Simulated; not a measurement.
## Geometry relaxation of Th₂SbN₂ (part 1 of 2)

System: Th₂SbN₂ (5 atoms in the cell).
Method: DFT PBEsol, scalar-relativistic, plane waves, PAW, no spin polarisation.

It belongs to a series of runs on one base structure; here: volume 23.313 Å³/atom. Figures and captions count atoms from 1; the log counts them from 0 in places.

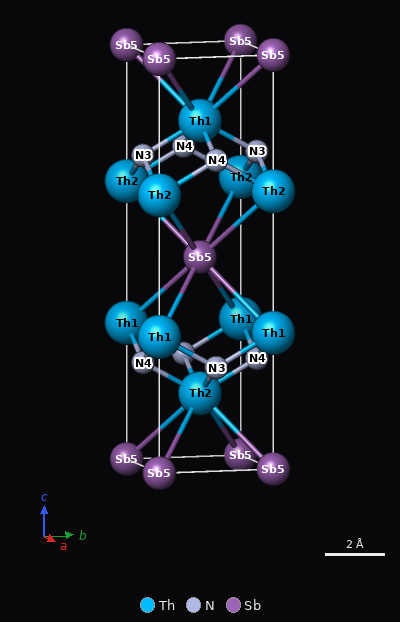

*The input geometry (ball-and-stick view of the cell 2 times as large as that of the calculation, set on its symmetry axes, seen slightly off an axis; atoms are numbered from 1 in the order of the input). An atom can appear more than once, as a periodic image.*

Key numbers

| quantity | value |
| --- | --- |
| outcome | converged |
| space group (tolerance 0.01 Å) | I4/mmm (139) |
| electrons treated | 49 |
| free energy | −33285.0437 eV |
| Fermi energy | 11.071 eV |
| gap on the k-point mesh | none (metallic) |
| pressure | −4.06 GPa |
| final volume | 116.57 Å³ |
| largest force (length of the vector) at the end | 0.008 eV/Å |
| final cell | a = 7.622 Å, b = 7.622 Å, c = 7.622 Å, α = 149.08°, β = 149.08°, γ = 44.29° |
| hardware | 4 threads of Arm Neoverse V2, 24 GiB of memory available, shared host |
| wall time | 10 s (CPU time 38 s) |
| peak memory | 0.52 GiB |

Notes

Spin–orbit coupling is left out, which matters for Th. The cell holds an odd number of electrons but the run has no spin polarisation.

The input
```yaml
crystal:
  lattice:
    - [-2.0225822967, 2.0225822967, 7.1235879258]
    - [2.0225822967, -2.0225822967, 7.1235879258]
    - [2.0225822967, 2.0225822967, -7.1235879258]
  atoms:
    - { symbol: Th, position: [0.3290923332, 0.3290923332, 0.0] }
    - { symbol: Th, position: [0.6709076668, 0.6709076668, 0.0] }
    - { symbol: "N", position: [0.75, 0.25, 0.5] }
    - { symbol: "N", position: [0.25, 0.75, 0.5] }
    - { symbol: Sb, position: [0.0, 0.0, 0.0] }
basis:
  ecutwfc: 420
  ecutrho_ratio: 4
kpoints:
  mp_grid: { grid: [6, 6, 6] }
hamiltonian:
  xc: pbesol
scf:
  occupations: { method: gaussian, width: 0.05 }
output:
  forces: true
  stress: true
  eigenvalues: true
relax:
  f_tol: 0.04
  max_steps: 40
  cell: { stress_tol: 0.4, fix: [volume] }
```

Launch command:
```bash
dft run input.yaml --threads 4 --pin off --max-ram 8192MiB --backend cpu --events-out ev --progress --plain --runs-dir out
```

What the program printed
```
basis.fft_grid_basis auto: the FFT boxes are laid along the combinations [[1, 0, 1], [0, 1, 1], [0, 0, 1]] of the cell's own vectors, 4.045, 4.045 and 7.676 Å long. The dense box has 30×30×54 points. Along the cell's own vectors, as sized, it would have 54×54×54, 3.24 times as many. Of the 16 symmetry operations that the crystal satisfies within crystal.symmetry.tolerance (time reversal apart; of a slab, those that keep its plane) the dense box along the cell's own vectors carries 16, and the one as laid loses 12 of those. basis.fft_grid_basis: typed keeps the cell's own vectors: state it where this run's energies or levels are differenced outside the engine with another run's, or held beside a run that keeps those vectors.
Engine: dft, aarch64-unknown-linux-gnu
Pseudopotentials: kind: paw
Pseudopotential: Th, paw, valence charge 12, recommended cutoff 420 eV (normal), Th.paw
Pseudopotential: N, paw, valence charge 5, recommended cutoff 420 eV (normal), N.paw
Pseudopotential: Sb, paw, valence charge 15, recommended cutoff 420 eV (normal), Sb.paw
Functional definition: PBEsol
  exchange = pbesol_x
  correlation = pbesol_c
Crystal: 5 atoms, lattice volume = 116.566 Å³
Basis set: ecut = 420 eV, 2267 PW (Γ), FFT grids on a1+a3, a2+a3, a3, exchange–correlation on 60×60×108 points (8 copies of the dense FFT grid, shifted against one another)
Bands: 30, of which v1, the nominal top of the filled ones, is band 25 counted from 1 (24 counted from 0)
Symmetry: 16 space group operations
Space group: I4/mmm (ITA 139), of the structure as read, at distance tolerance 4.9e-5 Å
k-points: 30 of 216
Non-local potential: Th, projectors of the file, l = 0: 3, l = 1: 2, l = 2: 2, l = 3: 3
Non-local potential: N, projectors of the file, l = 0: 2, l = 1: 2, l = 2: 1
Non-local potential: Sb, projectors of the file, l = 0: 2, l = 1: 2, l = 2: 2, l = 3: 2
PAW form: soft (Blöchl's): semilocal exchange-correlation on the pseudo side does not see the compensation charge
PAW frozen core: Th, regenerated for the run's functional, and the local potential with it (the file was generated under x = pbe(κ = 0.804, μ = 0.2195149727645171), c = pbe(β = 0.06672455060314922))
PAW frozen core: N, regenerated for the run's functional, and the local potential with it (the file was generated under x = pbe(κ = 0.804, μ = 0.2195149727645171), c = pbe(β = 0.06672455060314922))
PAW frozen core: Sb, regenerated for the run's functional, and the local potential with it (the file was generated under x = pbe(κ = 0.804, μ = 0.2195149727645171), c = pbe(β = 0.06672455060314922))
PAW one-centre angular grid: Th, 590 points (default); XC on 64 Gauss nodes
PAW one-centre angular grid: N, 110 points (default); XC on 64 Gauss nodes
PAW one-centre angular grid: Sb, 590 points (default); XC on 64 Gauss nodes
Initial density: superposition of atomic densities (neutral atoms: chi_scale 0, normalization atom), corrected by the library's trained network
Initial wavefunctions: pseudopotential atomic-orbital guess
Functional: x = pbesol(κ = 0.804, μ = 0.12345679012345678), c = pbesol(β = 0.046)
SCF iter   1: F=—  HF=-33285.025873 eV  |F-HF|=—  |Δ(HF+E_count)|=         —  Δρ=8.14e-3  dr2=1.01e-1  ethr=1.77e-3  ⟨swp⟩=6.2  Hψ=4158  notcnv=0
preconditioner: auto → Kerker (q_TF=auto, 2.361 Å⁻¹)  [metal: Δε(μ)=0.024 eV  Ē_g=11.097 eV  σ=0.050 eV  W_gap=0.27  n_scr=24 (ndim 8)  ℏωp=20.3 eV  f_vac=0.000  D(μ)=5.43/eV (n_scr^D=50)]
SCF iter   2: F=—  HF=-33285.010955 eV  |F-HF|=—  |Δ(HF+E_count)|=   1.49e-2  Δρ=2.42e-3  dr2=1.07e-2  ethr=2.07e-4  ⟨swp⟩=2.5  Hψ=1633  notcnv=0  defer=24
SCF iter   3: F=—  HF=-33285.010734 eV  |F-HF|=—  |Δ(HF+E_count)|=   2.20e-4  Δρ=1.36e-3  dr2=5.93e-3  ethr=2.19e-5  ⟨swp⟩=1.2  Hψ=874  notcnv=0  defer=24
SCF iter   4: F=—  HF=-33285.009952 eV  |F-HF|=—  |Δ(HF+E_count)|=   7.82e-4  Δρ=3.83e-4  dr2=8.04e-4  ethr=1.21e-5  ⟨swp⟩=2.4  Hψ=1273  notcnv=0  defer=24
SCF iter   5: F=—  HF=-33285.009770 eV  |F-HF|=—  |Δ(HF+E_count)|=   1.82e-4  Δρ=1.74e-4  dr2=1.00e-4  ethr=1.64e-6  ⟨swp⟩=2.4  Hψ=1231  notcnv=0  defer=24
SCF iter   6: F=—  HF=-33285.009753 eV  |F-HF|=—  |Δ(HF+E_count)|=   1.66e-5  Δρ=4.83e-5  dr2=6.34e-6  ethr=2.05e-7  ⟨swp⟩=2.0  Hψ=1110  notcnv=0  defer=24
SCF iter   7: F=—  HF=-33285.009757 eV  |F-HF|=—  |Δ(HF+E_count)|=   3.26e-6  Δρ=1.46e-5  dr2=4.30e-7  ethr=1.29e-8  ⟨swp⟩=2.6  Hψ=1517  notcnv=0  defer=32
SCF iter   8: F=-33285.009757 eV  HF=-33285.009757 eV  |F-HF|=2.74e-8  |Δ(HF+E_count)|=   2.34e-9  Δρ=5.74e-6  dr2=4.92e-8  ethr=2.04e-10  ⟨swp⟩=12.5  Hψ=4639  notcnv=0
SCF 1 converged in 8 iterations: F = -33285.009757 eV  dr2 = 4.92e-8
  greatest PAW one-centre occupation: 0.996 electrons in one spin orbital (limit 2), on the Sb atom at site 4 (counted from 0), in its partial waves of l = 2
relax step   1: F+E_penalty+E_count = -33285.00975653 eV  Δ(F+E_penalty+E_count) = +0.000e0 eV  max|allowed force component| = 9.066e-1 eV/Å  Δτ_max = 0.0000 Å  P = -1.838 GPa  Ω = 116.566 Å³  fix = [volume]  reactions: volume -1.838 GPa  (8 SCF iters, dr2 threshold 1.00e-7 eV, accepted)
Basis set: ecut = 420 eV, 2283 PW (Γ), FFT grids on a1+a3, a2+a3, a3, exchange–correlation on 60×60×108 points (8 copies of the dense FFT grid, shifted against one another)
Initial density: handed on by an earlier stage of this run
Initial wavefunctions: those handed on with the density
iter 1 solved again at ethr=1.27e-3 eV; its pass at ethr=3.10e-3 eV (dr2=6.20e-1 eV) is discarded
SCF iter   1: F=—  HF=-33284.950246 eV  |F-HF|=—  |Δ(HF+E_count)|=         —  Δρ=1.76e-2  dr2=6.24e-1  ethr=1.27e-3  ⟨swp⟩=1.0  Hψ=6199  notcnv=0
preconditioner: auto → Kerker (q_TF=auto, 2.361 Å⁻¹)  [metal: Δε(μ)=0.025 eV  Ē_g=10.825 eV  σ=0.050 eV  W_gap=0.27  n_scr=24 (ndim 8)  ℏωp=20.3 eV  f_vac=0.000  D(μ)=6.60/eV (n_scr^D=54)]
SCF iter   2: F=—  HF=-33284.878384 eV  |F-HF|=—  |Δ(HF+E_count)|=   7.19e-2  Δρ=6.12e-3  dr2=3.47e-2  ethr=1.27e-3  ⟨swp⟩=2.0  Hψ=1365  notcnv=0
SCF iter   3: F=—  HF=-33284.871902 eV  |F-HF|=—  |Δ(HF+E_count)|=   6.48e-3  Δρ=2.86e-3  dr2=1.19e-2  ethr=7.08e-5  ⟨swp⟩=2.8  Hψ=1612  notcnv=0  defer=42
SCF iter   4: F=—  HF=-33284.870510 eV  |F-HF|=—  |Δ(HF+E_count)|=   1.39e-3  Δρ=1.17e-3  dr2=2.78e-3  ethr=2.42e-5  ⟨swp⟩=2.0  Hψ=939  notcnv=0  defer=42
SCF iter   5: F=—  HF=-33284.870106 eV  |F-HF|=—  |Δ(HF+E_count)|=   4.03e-4  Δρ=2.39e-4  dr2=2.30e-4  ethr=5.67e-6  ⟨swp⟩=2.3  Hψ=1313  notcnv=0  defer=42
SCF iter   6: F=—  HF=-33284.870069 eV  |F-HF|=—  |Δ(HF+E_count)|=   3.74e-5  Δρ=4.21e-5  dr2=9.28e-6  ethr=4.70e-7  ⟨swp⟩=2.7  Hψ=1360  notcnv=0  defer=42
SCF iter   7: F=-33284.870067 eV  HF=-33284.870067 eV  |F-HF|=2.14e-7  |Δ(HF+E_count)|=   1.55e-6  Δρ=1.24e-5  dr2=4.07e-7  ethr=1.02e-9  ⟨swp⟩=12.2  Hψ=5741  notcnv=0
SCF 2 converged in 7 iterations: F = -33284.870067 eV  dr2 = 4.07e-7
relax step   2: F+E_penalty+E_count = -33284.87006710 eV  Δ(F+E_penalty+E_count) = +1.397e-1 eV  max|allowed force component| = 1.947e0 eV/Å  Δτ_max = 0.1189 Å  P = -8.150 GPa  Ω = 116.566 Å³  energy of the carried Pulay correction = +4.667e-17 eV  fix = [volume]  (7 SCF iters, dr2 threshold 5.00e-7 eV, rejected (line search))
iter 1 solved again at ethr=3.16e-4 eV; its pass at ethr=3.10e-3 eV (dr2=1.55e-1 eV) is discarded
SCF iter   1: F=—  HF=-33285.073778 eV  |F-HF|=—  |Δ(HF+E_count)|=         —  Δρ=9.98e-3  dr2=1.59e-1  ethr=3.16e-4  ⟨swp⟩=1.1  Hψ=5604  notcnv=0
preconditioner: auto → Kerker (q_TF=auto, 2.361 Å⁻¹)  [metal: Δε(μ)=0.019 eV  Ē_g=11.145 eV  σ=0.050 eV  W_gap=0.21  n_scr=32 (ndim 8)  ℏωp=20.3 eV  f_vac=0.000  D(μ)=5.78/eV (n_scr^D=50)]
SCF iter   2: F=—  HF=-33285.048119 eV  |F-HF|=—  |Δ(HF+E_count)|=   2.57e-2  Δρ=3.38e-3  dr2=2.25e-2  ethr=3.16e-4  ⟨swp⟩=2.2  Hψ=1403  notcnv=0
SCF iter   3: F=—  HF=-33285.044928 eV  |F-HF|=—  |Δ(HF+E_count)|=   3.19e-3  Δρ=1.69e-3  dr2=1.05e-2  ethr=4.58e-5  ⟨swp⟩=2.3  Hψ=1084  notcnv=0  defer=1
SCF iter   4: F=—  HF=-33285.042787 eV  |F-HF|=—  |Δ(HF+E_count)|=   2.14e-3  Δρ=4.90e-4  dr2=9.95e-4  ethr=2.14e-5  ⟨swp⟩=2.4  Hψ=1347  notcnv=0  defer=2
SCF iter   5: F=—  HF=-33285.042555 eV  |F-HF|=—  |Δ(HF+E_count)|=   2.32e-4  Δρ=1.70e-4  dr2=1.28e-4  ethr=2.03e-6  ⟨swp⟩=2.3  Hψ=1370  notcnv=0  defer=3
SCF iter   6: F=—  HF=-33285.042534 eV  |F-HF|=—  |Δ(HF+E_count)|=   2.03e-5  Δρ=6.29e-5  dr2=6.98e-6  ethr=2.61e-7  ⟨swp⟩=2.0  Hψ=1154  notcnv=0  defer=3
SCF iter   7: F=—  HF=-33285.042530 eV  |F-HF|=—  |Δ(HF+E_count)|=   4.51e-6  Δρ=1.55e-5  dr2=5.86e-7  ethr=1.43e-8  ⟨swp⟩=2.0  Hψ=1204  notcnv=0  defer=3
SCF iter   8: F=—  HF=-33285.042528 eV  |F-HF|=—  |Δ(HF+E_count)|=   1.50e-6  Δρ=4.26e-6  dr2=4.03e-8  ethr=1.20e-9  ⟨swp⟩=2.0  Hψ=1168  notcnv=0  defer=3
SCF iter   9: F=—  HF=-33285.042528 eV  |F-HF|=—  |Δ(HF+E_count)|=   6.18e-9  Δρ=1.66e-6  dr2=3.74e-9  ethr=8.22e-11  ⟨swp⟩=2.0  Hψ=1535  notcnv=0  defer=3
SCF iter  10: F=-33285.042528 eV  HF=-33285.042528 eV  |F-HF|=5.82e-11  |Δ(HF+E_count)|=   1.22e-9  Δρ=3.81e-7  dr2=2.17e-10  ethr=6.53e-12  ⟨swp⟩=10.7  Hψ=4233  notcnv=0
SCF 3 converged in 10 iterations: F = -33285.042528 eV  dr2 = 2.17e-10
relax step   3: F+E_penalty+E_count = -33285.04252837 eV  Δ(F+E_penalty+E_count) = -3.277e-2 eV  max|allowed force component| = 1.386e-1 eV/Å  Δτ_max = 0.0398 Å  P = -4.398 GPa  Ω = 116.566 Å³  energy of the carried Pulay correction = +4.667e-17 eV  fix = [volume]  reactions: volume -4.398 GPa  (10 SCF iters, accepted)
iter 1 solved again at ethr=9.13e-7 eV; its pass at ethr=3.10e-3 eV (dr2=4.47e-4 eV) is discarded
SCF iter   1: F=—  HF=-33285.043598 eV  |F-HF|=—  |Δ(HF+E_count)|=         —  Δρ=6.52e-4  dr2=4.55e-4  ethr=9.13e-7  ⟨swp⟩=2.4  Hψ=5641  notcnv=0
preconditioner: auto → Kerker (q_TF=auto, 2.361 Å⁻¹)  [metal: Δε(μ)=0.016 eV  Ē_g=11.089 eV  σ=0.050 eV  W_gap=0.18  n_scr=32 (ndim 8)  ℏωp=20.3 eV  f_vac=0.000  D(μ)=6.04/eV (n_scr^D=50)]
SCF iter   2: F=—  HF=-33285.043510 eV  |F-HF|=—  |Δ(HF+E_count)|=   8.77e-5  Δρ=2.23e-4  dr2=4.43e-5  ethr=9.13e-7  ⟨swp⟩=2.0  Hψ=1230  notcnv=0
SCF iter   3: F=—  HF=-33285.043506 eV  |F-HF|=—  |Δ(HF+E_count)|=   4.78e-6  Δρ=1.28e-4  dr2=1.81e-5  ethr=9.04e-8  ⟨swp⟩=2.2  Hψ=1170  notcnv=0
SCF iter   4: F=—  HF=-33285.043504 eV  |F-HF|=—  |Δ(HF+E_count)|=   1.25e-6  Δρ=2.72e-5  dr2=3.09e-6  ethr=3.69e-8  ⟨swp⟩=2.7  Hψ=1557  notcnv=0
SCF iter   5: F=-33285.043504 eV  HF=-33285.043504 eV  |F-HF|=3.06e-7  |Δ(HF+E_count)|=   5.59e-7  Δρ=9.56e-6  dr2=3.90e-7  ethr=1.02e-9  ⟨swp⟩=4.8  Hψ=4184  notcnv=0
SCF 4 converged in 5 iterations: F = -33285.043504 eV  dr2 = 3.90e-7
relax step   4: F+E_penalty+E_count = -33285.04350354 eV  Δ(F+E_penalty+E_count) = -9.752e-4 eV  max|allowed force component| = 7.328e-3 eV/Å  Δτ_max = 0.0053 Å  P = -4.060 GPa  Ω = 116.566 Å³  energy of the carried Pulay correction = -2.333e-17 eV  fix = [volume]  reactions: volume -4.060 GPa  (5 SCF iters, dr2 threshold 5.00e-7 eV, accepted)
Initial wavefunctions: pseudopotential atomic-orbital guess (no wavefunctions were taken with the density)
iter 1 solved again at ethr=1.70e-7 eV; its pass at ethr=3.10e-3 eV (dr2=8.31e-5 eV) is discarded
```
